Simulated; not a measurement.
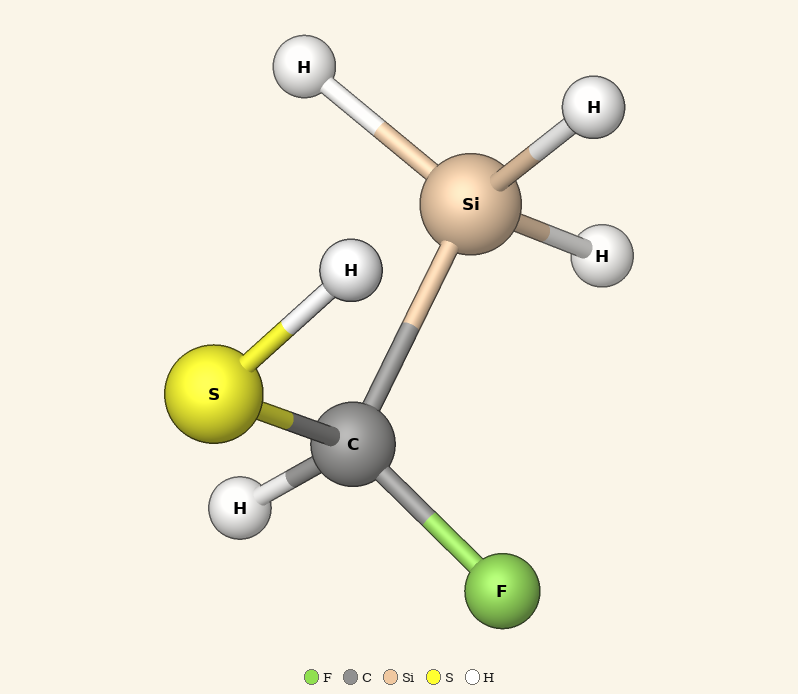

The picture shows the input geometry.

Input file:

```yaml
crystal:
  periodic: [false, false, false]
  atoms:
    - {symbol: F, position_ang: [-0.778791, 0.206153, -1.758984]}
    - {symbol: C, position_ang: [-0.211625, 0.664548, -0.575123]}
    - {symbol: Si, position_ang: [0.805854, -0.721751, 0.232940]}
    - {symbol: S, position_ang: [-1.435856, 1.334081, 0.545792]}
    - {symbol: H, position_ang: [0.423352, 1.520452, -0.827570]}
    - {symbol: H, position_ang: [1.601397, -0.135729, 1.339147]}
    - {symbol: H, position_ang: [1.706536, -1.343319, -0.770871]}
    - {symbol: H, position_ang: [-0.144544, -1.733392, 0.761591]}
    - {symbol: H, position_ang: [-1.877823, 0.162657, 1.036077]}
basis:
  gaussian: {orbitals: def2-SVP}
hamiltonian: {xc: {name: PBE}, dispersion: d4}
md: {timestep: 0.5 fs, n_steps: 50, ensemble: nve, temperature: 1000, initial_velocities: maxwell_boltzmann, seed: 279}
```

It was started with:

```sh
dft run in.yaml --threads 2 --pin off --events-out ev --progress --plain --max-ram 4352MiB
```

What the program printed (its end):

```
mean field -22525.43004472 eV, -827.7942858585 hartree, gradient 2.0e-5 eV, S^2 0.000000; 1 other end points of the search recorded, 0 dependent functions left out
the calculation of the forces begins
reference -22525.43007403 eV, -827.7942869359 hartree; 25, 25 occupied and 64, 64 virtual orbitals, 997 factors
md step    50: t =    25.00 fs  T =   421.1 K  F+E_penalty+E_count = -22525.62268835 eV  E_kin = 0.381001 eV  conserved = -22525.24168773 eV  (27 SCF iters, 3 dispersion substeps)
Total energy: -22525.62271767 eV, -827.8013664589 hartree
Atom 0 at    -0.702382     0.159139    -1.748814 Å, force     0.043166     0.239342     0.109037 eV/Å
Atom 1 at    -0.137579     0.756109    -0.600872 Å, force    -1.812812    -0.979170     0.343093 eV/Å
Atom 2 at     0.780069    -0.701291     0.206552 Å, force     0.341839    -1.552324     0.160026 eV/Å
Atom 3 at    -1.480893     1.318503     0.573207 Å, force     0.670093     0.932308    -0.841152 eV/Å
Atom 4 at     0.286941     1.684482    -0.880314 Å, force     1.299204     1.377485    -0.594832 eV/Å
Atom 5 at     1.988398    -0.480727     1.113858 Å, force    -0.150653     0.217155    -0.492875 eV/Å
Atom 6 at     1.031638    -1.821749    -0.902897 Å, force     0.010602     1.005855     0.919908 eV/Å
Atom 7 at    -0.243618    -1.264795     1.209517 Å, force     0.255702     0.012880    -0.487037 eV/Å
Atom 8 at    -1.526031     0.073977     0.976630 Å, force    -0.657141    -1.253531     0.883832 eV/Å
Dipole moment:     0.239965     0.013949     0.139024 e Å
```

The calculation finished and met its thresholds.

Timing: the calculation behind this (9 atoms in its input) needed 69 s on 2 threads of Arm Neoverse V1. The host was shared, and the program was a development build.
